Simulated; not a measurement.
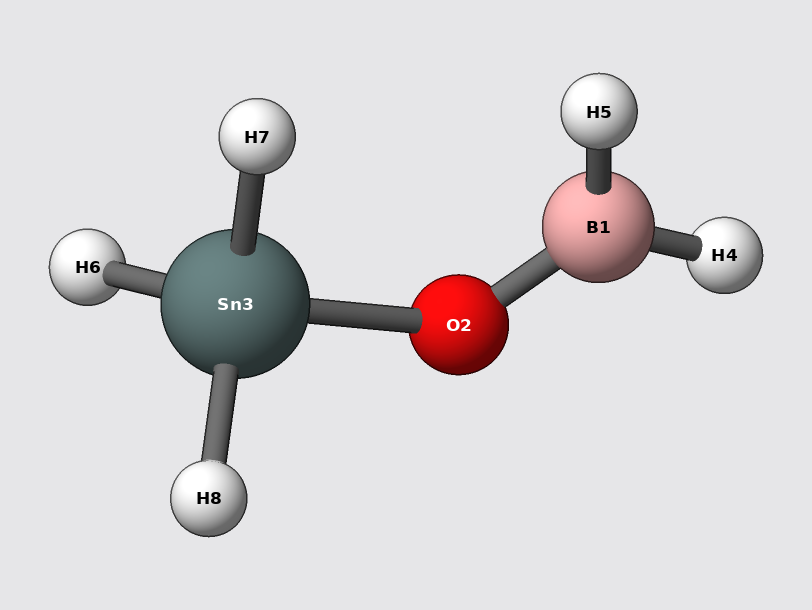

The questions are on Mulliken charges. The geometry was computed by an optimisation with PBE0-D4/def2-TZVP. No frequency run is at hand to confirm it as a minimum. Properties computed with RKS PBE0-D4/def2-TZVP, core potentials on Sn.

Give the Mulliken charges atom by atom.

```tsv
atom	value (e)
B1	0.08
O2	−0.47
Sn3	0.56
H4	−0.02
H5	−0.04
H6	−0.04
H7	−0.04
H8	−0.04
```

Mulliken values depend strongly on the basis set and can even reverse the polarity of a bond.

The PBE0-D4/def2-TZVP relaxation behind this (8 atoms in its input) took 32 s of wall time on 2 threads of Arm Neoverse V1. The host was shared, and the program was a development build.
